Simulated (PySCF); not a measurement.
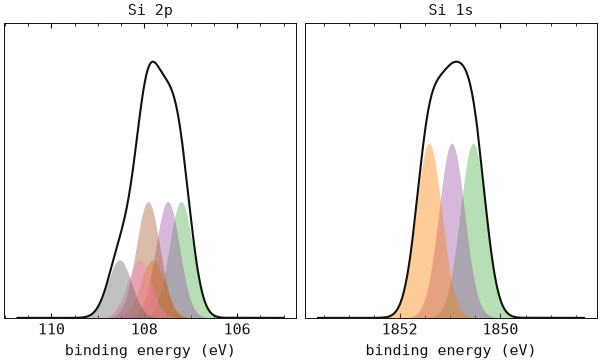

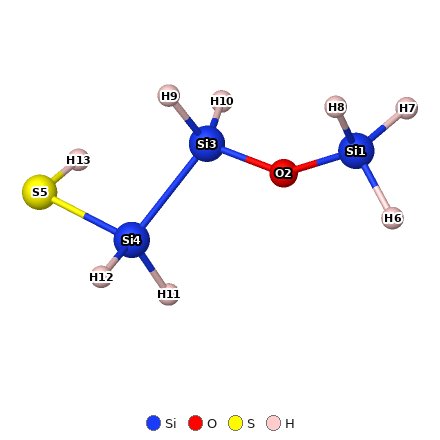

Simulated XPS of Si₃H₈SO, SMILES [SiH3]O[SiH2][SiH2]S. Vertical core-electron binding energies by ΔSCF (SCAN, def2-TZVP on the ionised atom, pcseg-1 elsewhere, spin-free X2C; PySCF, at a PBE0-D3(BJ)/def2-SVP geometry (no frequency check)), gas phase, against the vacuum level. One atom of each kind was ionised; within a panel, areas follow the number of like atoms and 2j + 1 (2p levels are split by first-order spin-orbit coupling, an approximation), each panel is scaled alone, Gaussians of 0.6 eV full width. Only the regions named are shown. Lines closer than the width merge in the curve. The order of lines from different atoms under 0.3 eV apart is within the error of the method.

**Which atoms give which peak?**

| level | atoms | binding energy (eV) |
| --- | --- | --- |
| Si 2p1/2 | Si1 | 108.5 |
| Si 2p1/2 | Si3 | 108.1 |
| Si 2p3/2 | Si1 | 107.9 |
| Si 2p1/2 | Si4 | 107.8 |
| Si 2p3/2 | Si3 | 107.5 |
| Si 2p3/2 | Si4 | 107.2 |
| Si 1s | Si1 | 1851.4 |
| Si 1s | Si3 | 1851.0 |
| Si 1s | Si4 | 1850.5 |

**How large is the chemical shift across the Si 2p region?**

0.7 eV, from Si4 at 107.2 eV to Si1 at 107.9 eV.

Note: one conformer of a flexible molecule.

Run time: the PySCF run behind this (13 atoms in its input) took 46 s of wall time on one thread of Arm Neoverse V2, with a peak memory of 0.52 GiB. The host was shared with other jobs, which can slow a run.
